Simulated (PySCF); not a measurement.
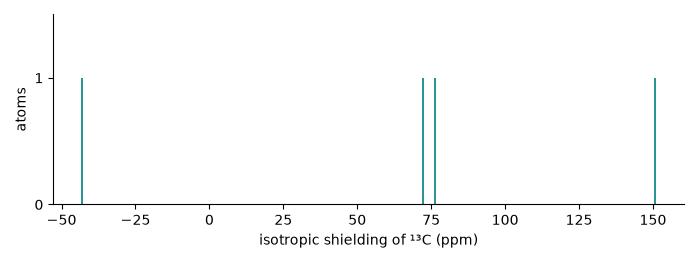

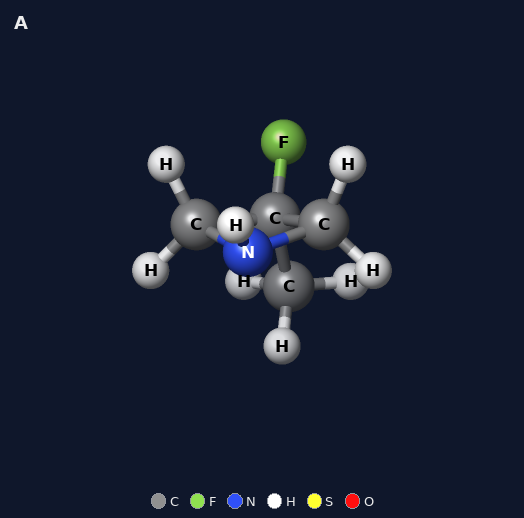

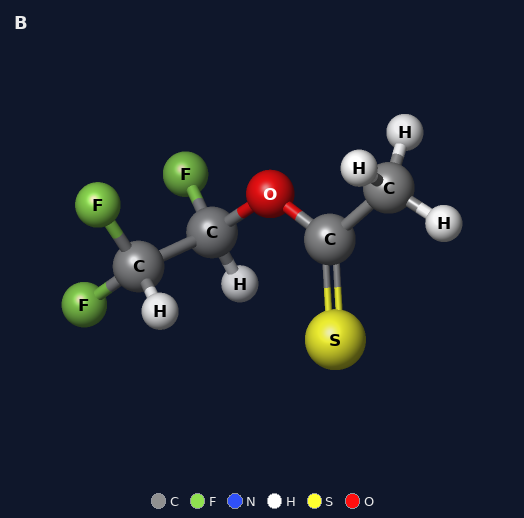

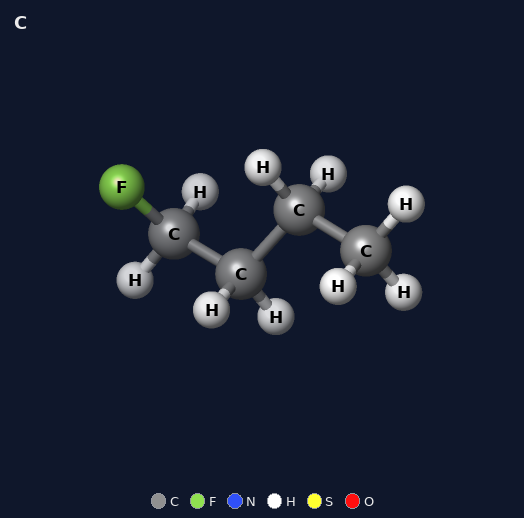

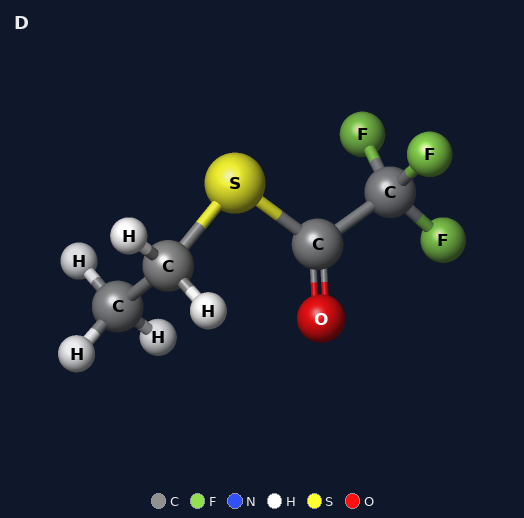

The sticks are computed shieldings of one of the molecules, for one fixed geometry (GFN2-xTB) with near-equal lines merged to their mean. Low shielding means a high chemical shift. Method: GIAO PBE0/pcSseg-1 NMR shielding, non-relativistic, gas phase (PySCF 2.14.0).

Question: Match the spectrum to a structure.

Answer: B, `CC(=S)O[C@H](F)C(F)F`. Its 4 C atoms give lines at −43.1, 72.2, 76.2, 150.7 ppm.

Time and hardware: 4 timed runs behind this (PBE0/pcSseg-1 NMR shielding; inputs of 14 atoms) took 8.2 to 28 s of wall time each, on one thread (processor not recorded).
